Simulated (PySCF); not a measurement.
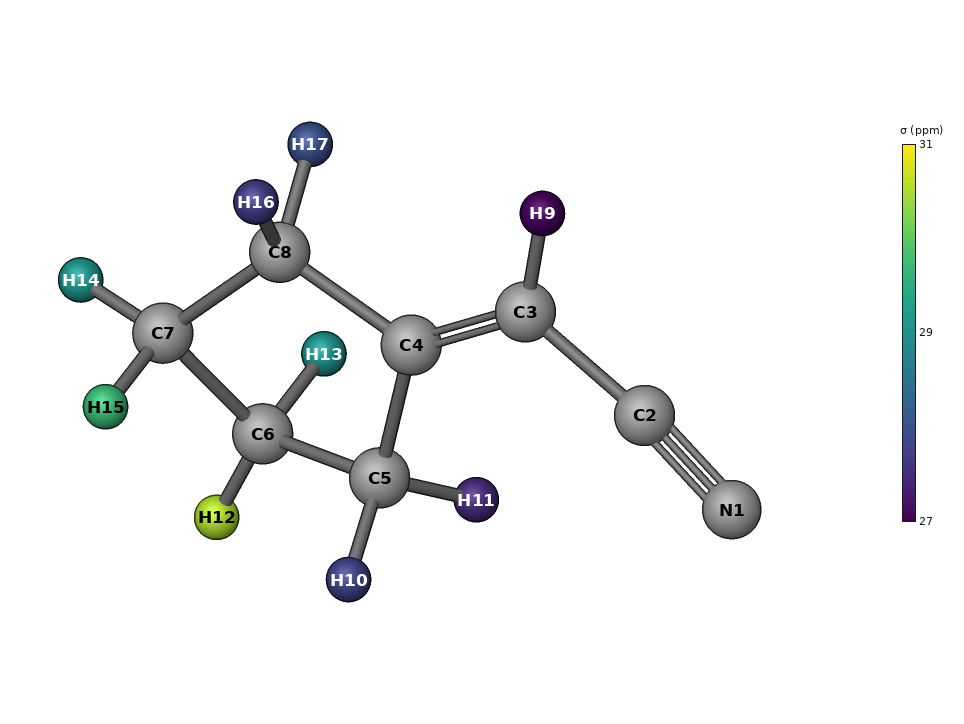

Atoms are coloured by their isotropic NMR shieldings (H only, the others grey). Geometry: a frame of a GFN2-xTB molecular-dynamics simulation, not a minimum. Level of theory: GIAO PBE0/pcSseg-1 NMR shielding, non-relativistic, gas phase (PySCF 2.14.0).

> Which H atom is the most shielded (lowest chemical shift)?

H12 (30.52 ppm).

> Which H atom is the least shielded (highest chemical shift)?

H9 (27.05 ppm).

> How wide is the range of H shifts?

3.47 ppm.

Give the isotropic NMR shieldings of the H atoms atom by atom.

```csv
atom,σ (ppm)
H9,27.05
H10,27.83
H11,27.51
H12,30.52
H13,29.02
H14,29.08
H15,29.73
H16,27.73
H17,27.97
```

Cost: the PBE0/pcSseg-1 NMR shielding run behind this (17 atoms in its input) took 89 s on one thread (processor not recorded).
